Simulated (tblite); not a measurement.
# Geometry relaxation, with input and output: C₄H₁₀AsOSi (part 4 of 4)

Continued. System: C₄H₁₀AsOSi, multiplicity 2. Method: GFN2-xTB geometry optimisation, gas phase (tblite 0.8.0). It belongs to a series of runs on one base structure; here: H removed from sp3 C.

Geometry of the input (Å):
```
C  3.6503  0.2280  0.9137
As 2.0920  -0.9253  0.5938
Si 0.3151  0.1635  -0.3273
C  -1.2237  -0.9024  -0.3666
C  -2.1955  -0.0342  0.3493
C  -1.5497  1.0155  1.1386
O  -0.3386  1.4131  0.6296
H  4.5819  -0.1810  0.5160
H  3.4624  1.2006  0.4176
H  2.5561  -2.1520  -0.2710
H  0.5857  0.7308  -1.6558
H  -1.5202  -1.0556  -1.4181
H  -1.0624  -1.8961  0.0997
H  -2.7811  -0.6850  1.0329
H  -2.9190  0.3908  -0.3737
H  -2.2115  1.9206  1.1273
H  -1.4488  0.7808  2.2335
```

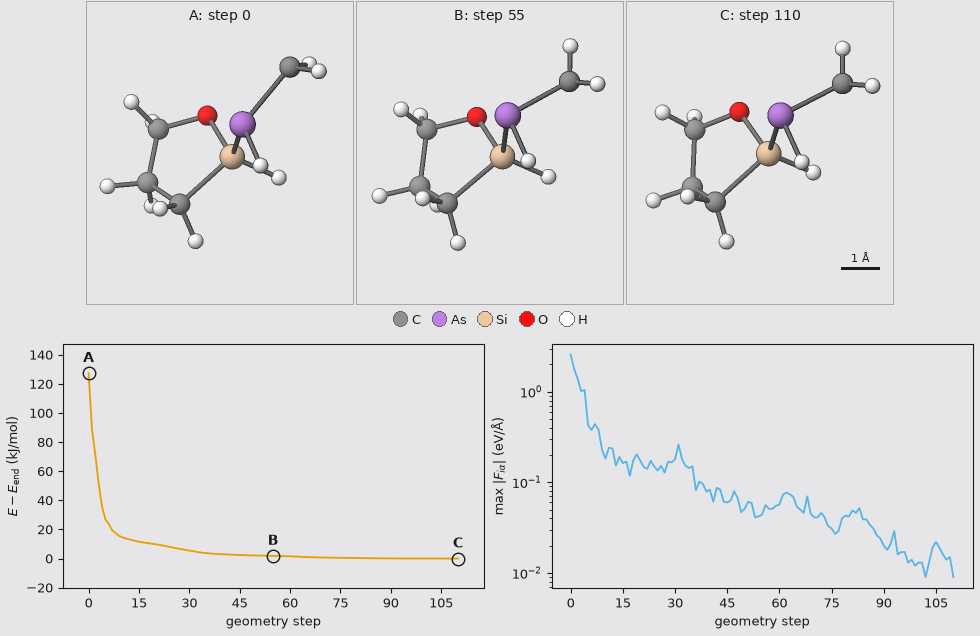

Figure 1. Frames of the relaxation (ball-and-stick view, seen at a tilt) above the curves, on which the letters mark them (steps are counted from 0).

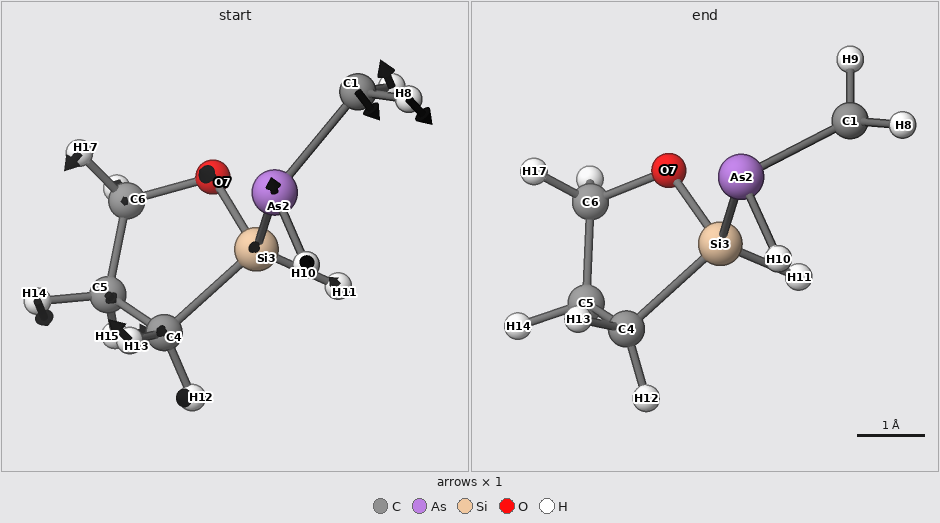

Figure 2. Before (left) and after (right) the relaxation, at one scale (ball-and-stick view, seen at a tilt). The black arrows give the displacements, at true length. The energy falls by 127.4 kJ/mol in 110 geometry steps. Largest force component: 2.6 eV/Å at the start, 0.009 eV/Å at the end. The largest move after the best rigid fit is that of H14, 0.71 Å. By element the largest moves are H 0.71 Å, C 0.60 Å, O 0.43 Å, As 0.27 Å, Si 0.19 Å. Among the contacts that change: C1–As2 1.965 → 1.864 Å, Si3–O7 1.704 → 1.636 Å, As2–H10 1.571 → 1.504 Å, C5–C6 1.464 → 1.527 Å. Among the angles that change: Si3–As2–H10 112.4° → 94.9°, C1–As2–Si3 113.8° → 100.4°, C1–As2–H10 108.3° → 96.3°. (Atoms are counted from 1 in the order of the input.)

Timing: the GFN2-xTB geometry optimisation behind this (17 atoms in its input) took 0.7 s of wall time on one thread of Arm Neoverse V2, with a peak memory of 0.18 GiB. The host was shared, so the time is rough.
